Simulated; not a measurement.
## Electronic structure of H2O3Si···H2S in real space

Input file:

```
crystal:
  periodic: [false, false, false]
  atoms:
    - {symbol: Si, position_ang: [-0.408670, -0.363020, -0.062248]}
    - {symbol: S, position_ang: [1.485565, 0.936184, 0.794023]}
    - {symbol: O, position_ang: [-0.050183, -1.454604, 0.962226]}
    - {symbol: H, position_ang: [1.201772, -0.348894, 1.333815]}
    - {symbol: O, position_ang: [-1.706052, 0.614158, 0.067385]}
    - {symbol: O, position_ang: [-0.078387, -0.474741, -1.646813]}
    - {symbol: H, position_ang: [2.318243, 0.431163, -0.132199]}
    - {symbol: H, position_ang: [-2.161752, 0.576687, 0.911494]}
    - {symbol: H, position_ang: [-0.600636, 0.083167, -2.227783]}
basis:
  gaussian: {orbitals: def2-TZVPP}
hamiltonian: {xc: pbe0, dispersion: d4}
output: {orbitals: {seedname: orbitals}}
```

Launched as:

```sh
dft run in.yaml --threads 4 --pin off --events-out ev --progress --plain --max-ram 9574MiB
```

A transition-state structure; geometry: PBE0-D4/def2-TZVP.

All numbers below come from an electronic-structure code, RKS PBE0-D4/def2-TZVPP.

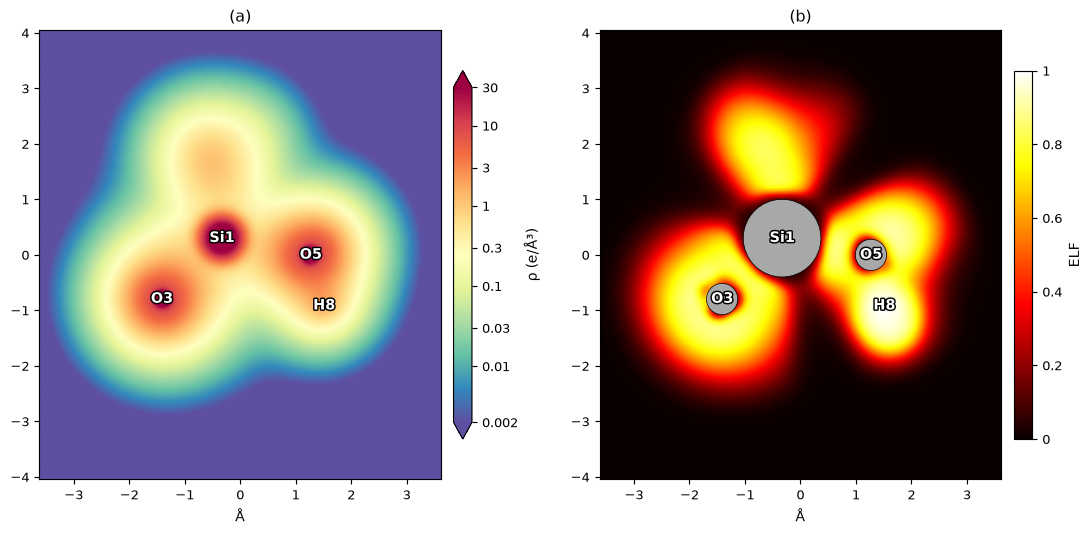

Figure 1. (a) total electron density; (b) ELF on the plane of atoms O3, Si1 and O5. Grey discs cover the atomic cores in the ELF map.

> Describe what can be read from this map.

- The section cuts through Si, O and H sites.
- Si–O (1.54 Å): ρ is about 1.5 e/Å³ halfway; the ELF peaks at about 0.85 between the atoms, as expected for a short, strongly polar bond.
- O–H (0.96 Å): ρ at the midpoint is about 3.8 e/Å³; the ELF climbs to about 1 towards the hydrogen, as it does in any bond to H; a covalent bond by its length.
- Si–O (1.63 Å): the density is about 1.2 e/Å³ at the midpoint; the ELF peaks at about 0.85 between the atoms; a shared but strongly polarised pair.
- The ELF also peaks beside O3 and O5, away from the bonds: lone-pair regions.

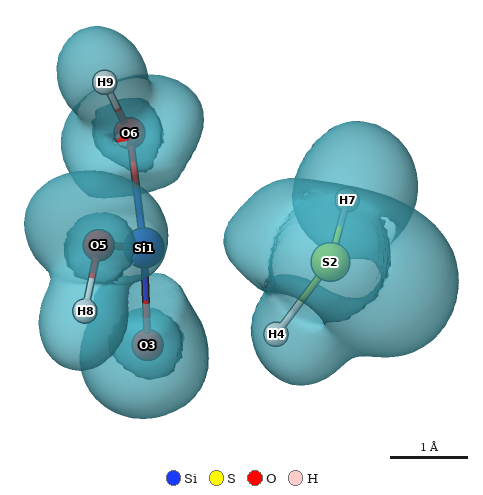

Figure 2. Isosurface of the electron localisation function at 0.75 (cyan), seen at a tilt. Only the valence region is drawn (cores and ρ < 0.01 e/Å³ removed).

> Where are the electrons localised?

At this value the surface marks out one region wrapped around O (its lone pairs, merged into a ring or cap), two joined regions spread over several atoms (H, O), in which their bonds and any lone pairs are merged and one joined region spread over several atoms (H, S), in which their bonds and any lone pairs are merged. Profiles from the grid: Si1···S2 (2.45 Å): the ELF peaks at about 0.85 between the atoms.

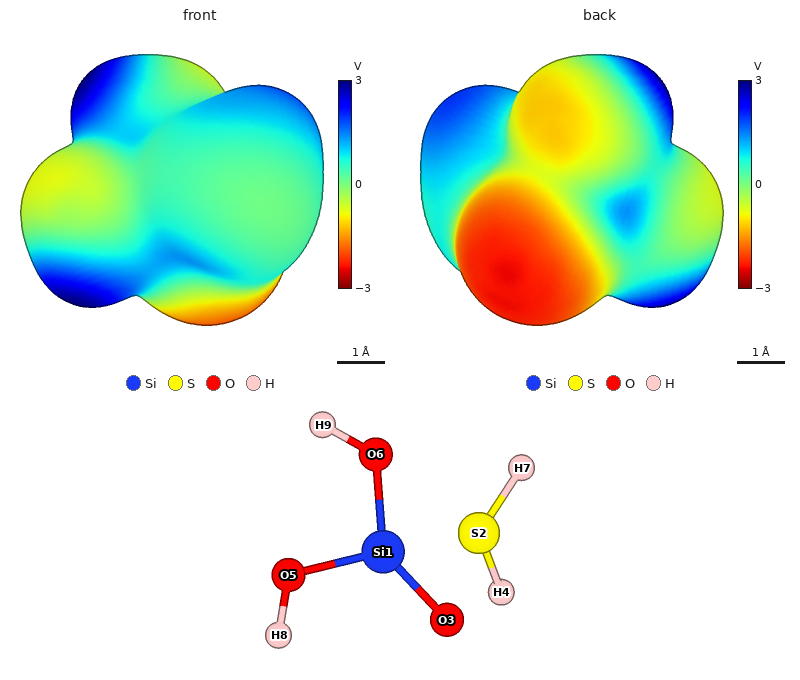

Figure 3. The molecular electrostatic potential painted on the density surface at 0.002 e/bohr³, seen from the front and from behind; the colour scale runs from red (negative) to blue (positive). The bare structure is drawn below in the same view.

> Where is the surface potential most negative and most positive?

The most negative region (about −2.4 V) lies over O3, the most positive (about +2.9 V) over H8 and H9. O3 is a likely acceptor of a hydrogen bond.

A run of the PBE0-D4/def2-TZVPP calculation behind this (9 atoms in its input) took 2.5 s of wall time on 4 threads of Arm Neoverse V2. The host was shared with other jobs. The program was a development build.
